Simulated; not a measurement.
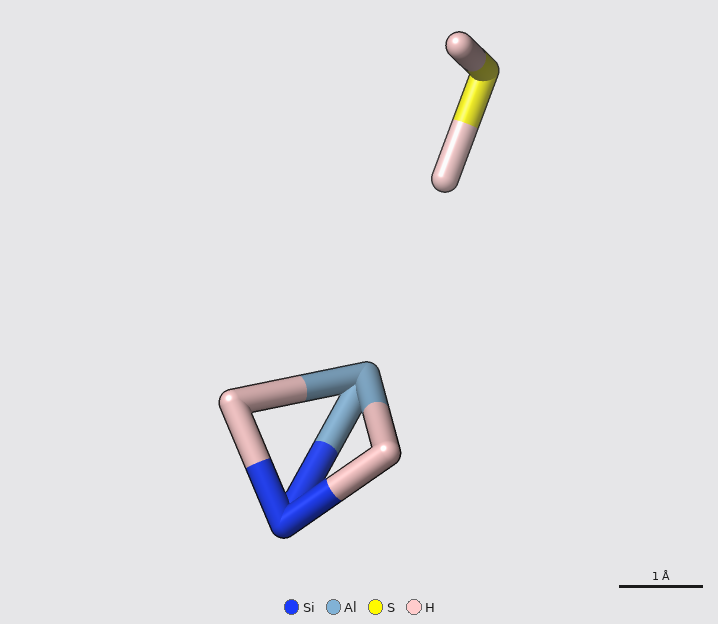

Stick drawing of a structure.

Charge −1, singlet. The computed structure is the end point of a PBE0-D4/def2-TZVPD optimisation. No frequency run is at hand to confirm it as a minimum.

**Count the atoms of each element.**

AlH4SSi(-), 7 atoms: 1 aluminium, 4 hydrogen, 1 sulfur and 1 silicon. Judged by distances it falls into 2 fragments: AlH2Si, H2S.

**Count the bonded pairs by element.**

2 Si–H, 2 Al–H, 2 S–H, 1 Al–Si. Sticks follow a distance rule.

Run time: the PBE0-D4/def2-TZVPD run behind this (7 atoms in its input) needed 32 s of wall time on 2 threads of Intel Xeon 6975P-C. The host was shared, so the time is rough. The program was a development build.
